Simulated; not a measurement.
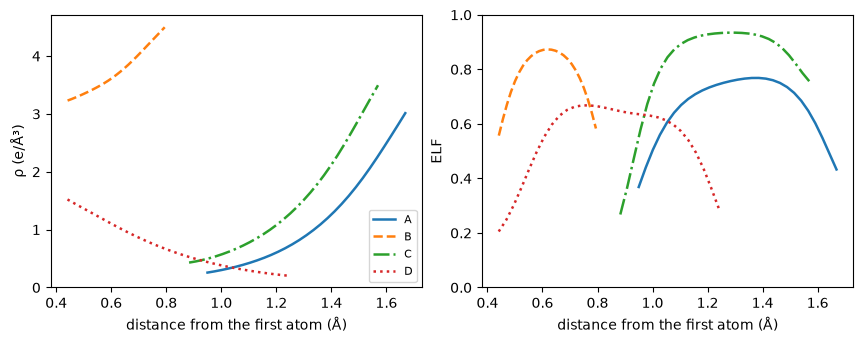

The picture shows: CH3AlLiN. Electron density and ELF along straight lines between neighbouring atoms. The curves leave out the atomic cores.

Geometry: PBE0-D3(BJ)/def2-SVP.

All numbers below come from isolated molecule in a Gaussian basis; Kohn-Sham density functional theory, functional PBE0.

```xyz
7

C    -1.3998    2.2945    0.5195
Al    0.8105    0.3847   -0.5592
Li   -1.7809    0.1611    0.1127
N    -0.4513    1.7261    0.1171
H    -0.4330   -0.7566   -0.4858
H     1.9033    0.0990    0.5597
H     1.1672    0.7318   -2.0691
```

Q: Which curve belongs to which contact (Al–N, C–Li, C–N and Li–N)? The first atom named is at distance zero.

A: Curve A: Li–N (2.05 Å): ρ at the midpoint is about 0.33 e/Å³; the ELF peaks at about 0.75 in the valence shell of N, 0.7 Å from its nucleus, and falls to about 0.05 next to Li: a largely ionic contact. Curve B: C–N (1.18 Å): ρ is about 3.6 e/Å³ halfway; the ELF peaks at about 0.85 between the atoms (a multiple bond). Curve C: Al–N (1.96 Å): ρ is about 0.54 e/Å³ halfway; the ELF peaks at about 0.95 in the valence shell of N, 0.7 Å from its nucleus, and is about 0.65 at the midpoint. Curve D: C–Li (2.21 Å): ρ is about 0.29 e/Å³ halfway; the ELF peaks at about 0.65 in the valence shell of C, 0.8 Å from its nucleus, and is about 0.55 at the midpoint.

Run time: the run behind this (7 atoms in its input) took 2.3 s of wall time on 2 threads of Arm Neoverse V2. Launch command: `dft run input.yaml --threads 2 --pin off --max-ram 4350MiB --events-out events.jsonl --progress --plain --runs-dir runs`. The host was shared, and the program was a development build.
